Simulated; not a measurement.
BH$_{2}$OF: molecular dynamics (part 1 of 4)

System: BH$_{2}$OF.
Method: RKS B3LYP/def2-TZVP.

It belongs to a series of runs on one base structure; here: dynamics from the start. Figures and captions count atoms from 1; the log counts them from 0 in places.

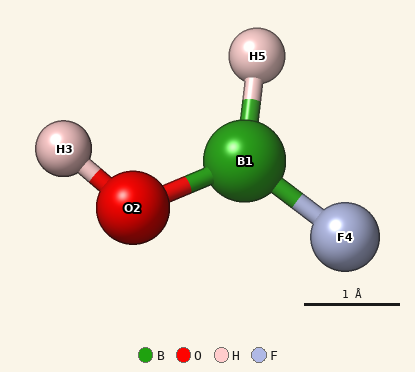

Figure 1. The starting structure (ball-and-stick view, seen at an oblique angle; atoms are numbered from 1 in the order of the input).

### The input
```yaml
crystal:
  periodic: [false, false, false]
  atoms:
    - { symbol: B, position_ang: [-0.027257, -0.027646, 0.015388] }
    - { symbol: O, position_ang: [-0.001419, -0.112536, 1.36146] }
    - { symbol: H, position_ang: [-0.872772, -0.173385, 1.763936] }
    - { symbol: F, position_ang: [1.138257, 0.059493, -0.613224] }
    - { symbol: H, position_ang: [-1.033708, -0.027325, -0.625461] }
basis:
  gaussian: { orbitals: def2-TZVP }
hamiltonian:
  xc: b3lyp
md:
  timestep: 0.5
  n_steps: 166
  ensemble: nve
  temperature: 300.0
  initial_velocities: maxwell_boltzmann
  seed: 419019
```

Hardware: 4 threads of Arm Neoverse V1, 24 GiB of memory available, shared host.

Launch command:
```bash
dft run input.yaml --threads 4 --pin off --max-ram 5120MiB --backend cpu --events-out ev --progress --plain --runs-dir out
```

### Log
```
Engine: dft, aarch64-unknown-linux-gnu
Functional definition: B3LYP
  parameter a0 = 0.2
  parameter ax = 0.72
  parameter ac = 0.81
  exchange = (1 - a0 - ax)*slater_x + ax*b88_x + a0*exact_x
  correlation = (1 - ac)*vwn_rpa_c + ac*lyp_c
564 factors; their error is unknown
mean field evaluation 1: about -5473.3813 eV, gradient 5.7e1 eV
mean field evaluation 2: about -5464.3459 eV, gradient 9.2e1 eV
mean field evaluation 4: about -5478.2645 eV, gradient 4.6e0 eV
mean field evaluation 8: about -5478.2922 eV, gradient 1.7e-2 eV
mean field evaluation 16: about -5478.3029 eV, gradient 3.9e-5 eV
mean field -5478.30285326 eV, -201.3239165301 hartree, gradient 3.9e-5 eV, S^2 0.000000; 0 other end points of the search recorded, 0 dependent functions left out
the calculation of the forces begins
reference -5478.30304918 eV, -201.3239237301 hartree; 12, 12 occupied and 93, 93 virtual orbitals, 564 factors
md step     0: t =     0.00 fs  T =   300.0 K  F+E_penalty+E_count = -5478.30285326 eV  E_kin = 0.116334 eV  conserved = -5478.18651926 eV  (25 SCF iters)
these checks for a lower state are left out or cut short: starts, cluster_reference, orbital_swaps, neighbouring_geometries, increment
564 factors; their error is unknown
mean field -5478.29931355 eV, -201.3237864484 hartree, gradient 1.3e-5 eV, S^2 0.000000; 0 other end points of the search recorded, 0 dependent functions left out
the calculation of the forces begins
reference -5478.29950969 eV, -201.3237936563 hartree; 12, 12 occupied and 93, 93 virtual orbitals, 564 factors
md step     1: t =     0.50 fs  T =   291.1 K  F+E_penalty+E_count = -5478.29931355 eV  E_kin = 0.112864 eV  conserved = -5478.18644929 eV  (30 SCF iters)
[... from here on the SCF iterations and repeated set-up lines of each step are left out, up to the last step ...]
md step     2: t =     1.00 fs  T =   266.9 K  F+E_penalty+E_count = -5478.28979440 eV  E_kin = 0.103504 eV  conserved = -5478.18629039 eV  (29 SCF iters)
md step     3: t =     1.50 fs  T =   233.8 K  F+E_penalty+E_count = -5478.27676095 eV  E_kin = 0.090653 eV  conserved = -5478.18610817 eV  (30 SCF iters)
md step     4: t =     2.00 fs  T =   198.9 K  F+E_penalty+E_count = -5478.26307622 eV  E_kin = 0.077113 eV  conserved = -5478.18596323 eV  (30 SCF iters)
md step     5: t =     2.50 fs  T =   168.0 K  F+E_penalty+E_count = -5478.25103809 eV  E_kin = 0.065144 eV  conserved = -5478.18589385 eV  (30 SCF iters)
md step     6: t =     3.00 fs  T =   144.0 K  F+E_penalty+E_count = -5478.24176257 eV  E_kin = 0.055854 eV  conserved = -5478.18590878 eV  (31 SCF iters)
md step     7: t =     3.50 fs  T =   126.5 K  F+E_penalty+E_count = -5478.23504363 eV  E_kin = 0.049057 eV  conserved = -5478.18598614 eV  (30 SCF iters)
md step     8: t =     4.00 fs  T =   112.5 K  F+E_penalty+E_count = -5478.22971028 eV  E_kin = 0.043632 eV  conserved = -5478.18607794 eV  (31 SCF iters)
md step     9: t =     4.50 fs  T =    98.7 K  F+E_penalty+E_count = -5478.22438882 eV  E_kin = 0.038263 eV  conserved = -5478.18612605 eV  (30 SCF iters)
md step    10: t =     5.00 fs  T =    83.3 K  F+E_penalty+E_count = -5478.21840353 eV  E_kin = 0.032313 eV  conserved = -5478.18609073 eV  (31 SCF iters)
md step    11: t =     5.50 fs  T =    68.0 K  F+E_penalty+E_count = -5478.21236470 eV  E_kin = 0.026383 eV  conserved = -5478.18598167 eV  (30 SCF iters)
md step    12: t =     6.00 fs  T =    57.1 K  F+E_penalty+E_count = -5478.20798818 eV  E_kin = 0.022123 eV  conserved = -5478.18586470 eV  (30 SCF iters)
md step    13: t =     6.50 fs  T =    54.8 K  F+E_penalty+E_count = -5478.20707855 eV  E_kin = 0.021255 eV  conserved = -5478.18582361 eV  (30 SCF iters)
md step    14: t =     7.00 fs  T =    62.9 K  F+E_penalty+E_count = -5478.21027144 eV  E_kin = 0.024376 eV  conserved = -5478.18589546 eV  (30 SCF iters)
md step    15: t =     7.50 fs  T =    78.5 K  F+E_penalty+E_count = -5478.21648250 eV  E_kin = 0.030445 eV  conserved = -5478.18603781 eV  (31 SCF iters)
md step    16: t =     8.00 fs  T =    96.4 K  F+E_penalty+E_count = -5478.22353680 eV  E_kin = 0.037375 eV  conserved = -5478.18616180 eV  (26 SCF iters)
md step    17: t =     8.50 fs  T =   111.7 K  F+E_penalty+E_count = -5478.22949963 eV  E_kin = 0.043301 eV  conserved = -5478.18619909 eV  (30 SCF iters)
md step    18: t =     9.00 fs  T =   122.7 K  F+E_penalty+E_count = -5478.23372801 eV  E_kin = 0.047585 eV  conserved = -5478.18614258 eV  (31 SCF iters)
md step    19: t =     9.50 fs  T =   131.5 K  F+E_penalty+E_count = -5478.23701552 eV  E_kin = 0.050977 eV  conserved = -5478.18603830 eV  (31 SCF iters)
md step    20: t =    10.00 fs  T =   141.7 K  F+E_penalty+E_count = -5478.24091706 eV  E_kin = 0.054967 eV  conserved = -5478.18594974 eV  (30 SCF iters)
md step    21: t =    10.50 fs  T =   156.9 K  F+E_penalty+E_count = -5478.24677258 eV  E_kin = 0.060847 eV  conserved = -5478.18592553 eV  (30 SCF iters)
md step    22: t =    11.00 fs  T =   177.8 K  F+E_penalty+E_count = -5478.25493480 eV  E_kin = 0.068951 eV  conserved = -5478.18598379 eV  (31 SCF iters)
md step    23: t =    11.50 fs  T =   202.1 K  F+E_penalty+E_count = -5478.26446663 eV  E_kin = 0.078356 eV  conserved = -5478.18611080 eV  (31 SCF iters)
md step    24: t =    12.00 fs  T =   224.6 K  F+E_penalty+E_count = -5478.27334938 eV  E_kin = 0.087082 eV  conserved = -5478.18626701 eV  (29 SCF iters)
md step    25: t =    12.50 fs  T =   239.1 K  F+E_penalty+E_count = -5478.27911618 eV  E_kin = 0.092720 eV  conserved = -5478.18639601 eV  (31 SCF iters)
md step    26: t =    13.00 fs  T =   240.6 K  F+E_penalty+E_count = -5478.27975440 eV  E_kin = 0.093315 eV  conserved = -5478.18643945 eV  (30 SCF iters)
md step    27: t =    13.50 fs  T =   227.6 K  F+E_penalty+E_count = -5478.27461816 eV  E_kin = 0.088256 eV  conserved = -5478.18636170 eV  (30 SCF iters)
md step    28: t =    14.00 fs  T =   203.2 K  F+E_penalty+E_count = -5478.26495855 eV  E_kin = 0.078781 eV  conserved = -5478.18617746 eV  (31 SCF iters)
md step    29: t =    14.50 fs  T =   174.6 K  F+E_penalty+E_count = -5478.25366015 eV  E_kin = 0.067699 eV  conserved = -5478.18596093 eV  (31 SCF iters)
md step    30: t =    15.00 fs  T =   150.3 K  F+E_penalty+E_count = -5478.24407998 eV  E_kin = 0.058266 eV  conserved = -5478.18581374 eV  (31 SCF iters)
md step    31: t =    15.50 fs  T =   135.9 K  F+E_penalty+E_count = -5478.23849778 eV  E_kin = 0.052696 eV  conserved = -5478.18580157 eV  (30 SCF iters)
md step    32: t =    16.00 fs  T =   132.1 K  F+E_penalty+E_count = -5478.23712319 eV  E_kin = 0.051214 eV  conserved = -5478.18590904 eV  (30 SCF iters)
md step    33: t =    16.50 fs  T =   134.8 K  F+E_penalty+E_count = -5478.23831610 eV  E_kin = 0.052260 eV  conserved = -5478.18605584 eV  (31 SCF iters)
md step    34: t =    17.00 fs  T =   138.3 K  F+E_penalty+E_count = -5478.23978971 eV  E_kin = 0.053632 eV  conserved = -5478.18615725 eV  (26 SCF iters)
md step    35: t =    17.50 fs  T =   138.6 K  F+E_penalty+E_count = -5478.23991034 eV  E_kin = 0.053736 eV  conserved = -5478.18617412 eV  (31 SCF iters)
md step    36: t =    18.00 fs  T =   134.6 K  F+E_penalty+E_count = -5478.23833471 eV  E_kin = 0.052214 eV  conserved = -5478.18612029 eV  (31 SCF iters)
md step    37: t =    18.50 fs  T =   128.4 K  F+E_penalty+E_count = -5478.23583622 eV  E_kin = 0.049797 eV  conserved = -5478.18603887 eV  (31 SCF iters)
md step    38: t =    19.00 fs  T =   123.0 K  F+E_penalty+E_count = -5478.23365378 eV  E_kin = 0.047680 eV  conserved = -5478.18597420 eV  (31 SCF iters)
md step    39: t =    19.50 fs  T =   120.8 K  F+E_penalty+E_count = -5478.23279309 eV  E_kin = 0.046838 eV  conserved = -5478.18595469 eV  (30 SCF iters)
md step    40: t =    20.00 fs  T =   122.7 K  F+E_penalty+E_count = -5478.23356369 eV  E_kin = 0.047576 eV  conserved = -5478.18598735 eV  (31 SCF iters)
md step    41: t =    20.50 fs  T =   127.4 K  F+E_penalty+E_count = -5478.23545898 eV  E_kin = 0.049401 eV  conserved = -5478.18605829 eV  (30 SCF iters)
md step    42: t =    21.00 fs  T =   132.1 K  F+E_penalty+E_count = -5478.23737962 eV  E_kin = 0.051243 eV  conserved = -5478.18613619 eV  (30 SCF iters)
md step    43: t =    21.50 fs  T =   134.0 K  F+E_penalty+E_count = -5478.23813978 eV  E_kin = 0.051960 eV  conserved = -5478.18617987 eV  (30 SCF iters)
md step    44: t =    22.00 fs  T =   131.4 K  F+E_penalty+E_count = -5478.23711435 eV  E_kin = 0.050959 eV  conserved = -5478.18615532 eV  (30 SCF iters)
md step    45: t =    22.50 fs  T =   125.6 K  F+E_penalty+E_count = -5478.23475093 eV  E_kin = 0.048691 eV  conserved = -5478.18605958 eV  (30 SCF iters)
md step    46: t =    23.00 fs  T =   120.3 K  F+E_penalty+E_count = -5478.23258043 eV  E_kin = 0.046643 eV  conserved = -5478.18593727 eV  (30 SCF iters)
md step    47: t =    23.50 fs  T =   120.3 K  F+E_penalty+E_count = -5478.23250381 eV  E_kin = 0.046638 eV  conserved = -5478.18586594 eV  (30 SCF iters)
md step    48: t =    24.00 fs  T =   128.2 K  F+E_penalty+E_count = -5478.23560818 eV  E_kin = 0.049702 eV  conserved = -5478.18590574 eV  (30 SCF iters)
md step    49: t =    24.50 fs  T =   142.4 K  F+E_penalty+E_count = -5478.24127094 eV  E_kin = 0.055222 eV  conserved = -5478.18604924 eV  (30 SCF iters)
md step    50: t =    25.00 fs  T =   157.5 K  F+E_penalty+E_count = -5478.24728043 eV  E_kin = 0.061060 eV  conserved = -5478.18622043 eV  (30 SCF iters)
md step    51: t =    25.50 fs  T =   166.7 K  F+E_penalty+E_count = -5478.25098423 eV  E_kin = 0.064658 eV  conserved = -5478.18632652 eV  (30 SCF iters)
md step    52: t =    26.00 fs  T =   166.0 K  F+E_penalty+E_count = -5478.25070593 eV  E_kin = 0.064390 eV  conserved = -5478.18631581 eV  (27 SCF iters)
md step    53: t =    26.50 fs  T =   155.7 K  F+E_penalty+E_count = -5478.24656139 eV  E_kin = 0.060362 eV  conserved = -5478.18619892 eV  (30 SCF iters)
md step    54: t =    27.00 fs  T =   140.0 K  F+E_penalty+E_count = -5478.24033114 eV  E_kin = 0.054301 eV  conserved = -5478.18603019 eV  (30 SCF iters)
md step    55: t =    27.50 fs  T =   125.7 K  F+E_penalty+E_count = -5478.23463404 eV  E_kin = 0.048758 eV  conserved = -5478.18587635 eV  (30 SCF iters)
md step    56: t =    28.00 fs  T =   118.9 K  F+E_penalty+E_count = -5478.23188191 eV  E_kin = 0.046091 eV  conserved = -5478.18579087 eV  (30 SCF iters)
md step    57: t =    28.50 fs  T =   122.8 K  F+E_penalty+E_count = -5478.23342357 eV  E_kin = 0.047623 eV  conserved = -5478.18580074 eV  (30 SCF iters)
md step    58: t =    29.00 fs  T =   137.2 K  F+E_penalty+E_count = -5478.23910892 eV  E_kin = 0.053207 eV  conserved = -5478.18590145 eV  (30 SCF iters)
md step    59: t =    29.50 fs  T =   158.1 K  F+E_penalty+E_count = -5478.24736549 eV  E_kin = 0.061309 eV  conserved = -5478.18605699 eV  (31 SCF iters)
md step    60: t =    30.00 fs  T =   179.4 K  F+E_penalty+E_count = -5478.25578006 eV  E_kin = 0.069573 eV  conserved = -5478.18620718 eV  (30 SCF iters)
md step    61: t =    30.50 fs  T =   195.4 K  F+E_penalty+E_count = -5478.26205094 eV  E_kin = 0.075764 eV  conserved = -5478.18628731 eV  (30 SCF iters)
md step    62: t =    31.00 fs  T =   203.0 K  F+E_penalty+E_count = -5478.26498396 eV  E_kin = 0.078723 eV  conserved = -5478.18626047 eV  (30 SCF iters)
md step    63: t =    31.50 fs  T =   203.4 K  F+E_penalty+E_count = -5478.26502960 eV  E_kin = 0.078882 eV  conserved = -5478.18614780 eV  (30 SCF iters)
md step    64: t =    32.00 fs  T =   200.9 K  F+E_penalty+E_count = -5478.26392560 eV  E_kin = 0.077898 eV  conserved = -5478.18602735 eV  (30 SCF iters)
md step    65: t =    32.50 fs  T =   199.9 K  F+E_penalty+E_count = -5478.26350061 eV  E_kin = 0.077515 eV  conserved = -5478.18598539 eV  (30 SCF iters)
md step    66: t =    33.00 fs  T =   202.0 K  F+E_penalty+E_count = -5478.26438048 eV  E_kin = 0.078330 eV  conserved = -5478.18605090 eV  (30 SCF iters)
md step    67: t =    33.50 fs  T =   204.7 K  F+E_penalty+E_count = -5478.26555551 eV  E_kin = 0.079382 eV  conserved = -5478.18617347 eV  (30 SCF iters)
md step    68: t =    34.00 fs  T =   203.4 K  F+E_penalty+E_count = -5478.26512901 eV  E_kin = 0.078862 eV  conserved = -5478.18626652 eV  (30 SCF iters)
md step    69: t =    34.50 fs  T =   194.3 K  F+E_penalty+E_count = -5478.26162432 eV  E_kin = 0.075353 eV  conserved = -5478.18627146 eV  (31 SCF iters)
md step    70: t =    35.00 fs  T =   177.2 K  F+E_penalty+E_count = -5478.25490056 eV  E_kin = 0.068713 eV  conserved = -5478.18618798 eV  (26 SCF iters)
md step    71: t =    35.50 fs  T =   155.1 K  F+E_penalty+E_count = -5478.24619606 eV  E_kin = 0.060136 eV  conserved = -5478.18605999 eV  (31 SCF iters)
md step    72: t =    36.00 fs  T =   132.9 K  F+E_penalty+E_count = -5478.23747478 eV  E_kin = 0.051531 eV  conserved = -5478.18594329 eV  (31 SCF iters)
md step    73: t =    36.50 fs  T =   115.2 K  F+E_penalty+E_count = -5478.23055543 eV  E_kin = 0.044675 eV  conserved = -5478.18588054 eV  (30 SCF iters)
md step    74: t =    37.00 fs  T =   104.5 K  F+E_penalty+E_count = -5478.22642531 eV  E_kin = 0.040535 eV  conserved = -5478.18588983 eV  (30 SCF iters)
md step    75: t =    37.50 fs  T =   100.5 K  F+E_penalty+E_count = -5478.22493939 eV  E_kin = 0.038976 eV  conserved = -5478.18596290 eV  (30 SCF iters)
md step    76: t =    38.00 fs  T =   100.3 K  F+E_penalty+E_count = -5478.22495175 eV  E_kin = 0.038885 eV  conserved = -5478.18606694 eV  (30 SCF iters)
md step    77: t =    38.50 fs  T =    99.8 K  F+E_penalty+E_count = -5478.22484580 eV  E_kin = 0.038694 eV  conserved = -5478.18615132 eV  (30 SCF iters)
md step    78: t =    39.00 fs  T =    95.9 K  F+E_penalty+E_count = -5478.22333917 eV  E_kin = 0.037175 eV  conserved = -5478.18616394 eV  (30 SCF iters)
md step    79: t =    39.50 fs  T =    88.2 K  F+E_penalty+E_count = -5478.22028606 eV  E_kin = 0.034207 eV  conserved = -5478.18607920 eV  (31 SCF iters)
md step    80: t =    40.00 fs  T =    80.2 K  F+E_penalty+E_count = -5478.21704221 eV  E_kin = 0.031117 eV  conserved = -5478.18592502 eV  (30 SCF iters)
md step    81: t =    40.50 fs  T =    77.9 K  F+E_penalty+E_count = -5478.21600101 eV  E_kin = 0.030218 eV  conserved = -5478.18578285 eV  (30 SCF iters)
md step    82: t =    41.00 fs  T =    86.6 K  F+E_penalty+E_count = -5478.21933761 eV  E_kin = 0.033594 eV  conserved = -5478.18574332 eV  (30 SCF iters)
md step    83: t =    41.50 fs  T =   107.8 K  F+E_penalty+E_count = -5478.22764356 eV  E_kin = 0.041802 eV  conserved = -5478.18584165 eV  (30 SCF iters)
md step    84: t =    42.00 fs  T =   137.6 K  F+E_penalty+E_count = -5478.23940061 eV  E_kin = 0.053371 eV  conserved = -5478.18602962 eV  (31 SCF iters)
md step    85: t =    42.50 fs  T =   168.9 K  F+E_penalty+E_count = -5478.25169956 eV  E_kin = 0.065488 eV  conserved = -5478.18621171 eV  (31 SCF iters)
md step    86: t =    43.00 fs  T =   194.4 K  F+E_penalty+E_count = -5478.26168208 eV  E_kin = 0.075372 eV  conserved = -5478.18630980 eV  (30 SCF iters)
md step    87: t =    43.50 fs  T =   210.0 K  F+E_penalty+E_count = -5478.26775055 eV  E_kin = 0.081449 eV  conserved = -5478.18630202 eV  (30 SCF iters)
md step    88: t =    44.00 fs  T =   215.9 K  F+E_penalty+E_count = -5478.26994316 eV  E_kin = 0.083725 eV  conserved = -5478.18621767 eV  (26 SCF iters)
md step    89: t =    44.50 fs  T =   215.1 K  F+E_penalty+E_count = -5478.26951262 eV  E_kin = 0.083403 eV  conserved = -5478.18610922 eV  (30 SCF iters)
md step    90: t =    45.00 fs  T =   211.7 K  F+E_penalty+E_count = -5478.26811774 eV  E_kin = 0.082092 eV  conserved = -5478.18602597 eV  (30 SCF iters)
md step    91: t =    45.50 fs  T =   209.0 K  F+E_penalty+E_count = -5478.26704092 eV  E_kin = 0.081042 eV  conserved = -5478.18599928 eV  (30 SCF iters)
md step    92: t =    46.00 fs  T =   208.0 K  F+E_penalty+E_count = -5478.26668328 eV  E_kin = 0.080647 eV  conserved = -5478.18603677 eV  (30 SCF iters)
md step    93: t =    46.50 fs  T =   207.1 K  F+E_penalty+E_count = -5478.26644529 eV  E_kin = 0.080324 eV  conserved = -5478.18612098 eV  (30 SCF iters)
md step    94: t =    47.00 fs  T =   203.2 K  F+E_penalty+E_count = -5478.26501710 eV  E_kin = 0.078805 eV  conserved = -5478.18621168 eV  (30 SCF iters)
md step    95: t =    47.50 fs  T =   192.8 K  F+E_penalty+E_count = -5478.26102397 eV  E_kin = 0.074767 eV  conserved = -5478.18625686 eV  (30 SCF iters)
md step    96: t =    48.00 fs  T =   174.4 K  F+E_penalty+E_count = -5478.25383396 eV  E_kin = 0.067618 eV  conserved = -5478.18621613 eV  (30 SCF iters)
md step    97: t =    48.50 fs  T =   149.7 K  F+E_penalty+E_count = -5478.24415758 eV  E_kin = 0.058068 eV  conserved = -5478.18608969 eV  (30 SCF iters)
md step    98: t =    49.00 fs  T =   124.0 K  F+E_penalty+E_count = -5478.23400637 eV  E_kin = 0.048074 eV  conserved = -5478.18593212 eV  (30 SCF iters)
md step    99: t =    49.50 fs  T =   103.2 K  F+E_penalty+E_count = -5478.22583325 eV  E_kin = 0.040005 eV  conserved = -5478.18582801 eV  (31 SCF iters)
md step   100: t =    50.00 fs  T =    91.3 K  F+E_penalty+E_count = -5478.22124913 eV  E_kin = 0.035414 eV  conserved = -5478.18583482 eV  (30 SCF iters)
```

Cost: the B3LYP/def2-TZVP dynamics run behind this (5 atoms in its input) needed 91 s on 4 threads of Arm Neoverse V1. The machine was shared, and the program was a development build.
